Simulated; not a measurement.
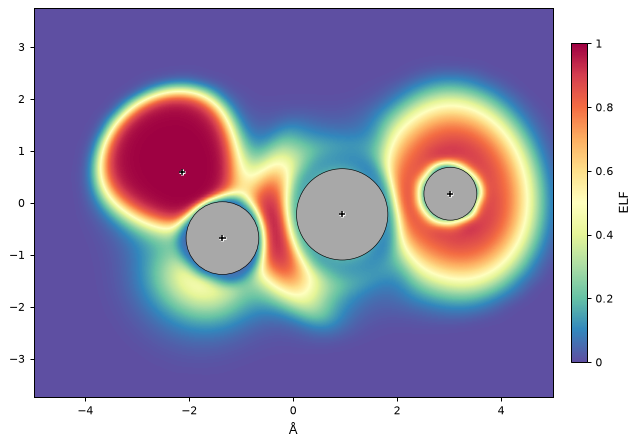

The electron localisation function on a plane through atoms (crosses mark nuclei in the plane; grey discs cover the cores).

The calculation used an electronic-structure code, RKS PBE0-D4/def2-TZVPP.

Candidates:
A. C3H9B
B. ClH3SiZn···H2
C. AlH7O4Si

Which candidate gave the map?

Candidate B: ClH3SiZn···H2 on the plane of atoms Zn1, Si2 and H7, which holds Zn, Si, Cl and H. Zn–Cl (2.12 Å): the ELF peaks at about 0.80 in the valence shell of Cl, 0.8 Å from its nucleus, and is about 0.45 at the midpoint. Zn–Si (2.35 Å): the ELF peaks at about 0.90 between the atoms, as expected for a covalent bond.

Cost: 3 timed runs behind this (PBE0-D4/def2-TZVPP; inputs of 8 to 13 atoms) needed 4.3 to 6.5 s of wall time each, on 4 to 8 threads of Intel Xeon at 2.5 GHz. The hosts were shared with other jobs. The program was a development build.
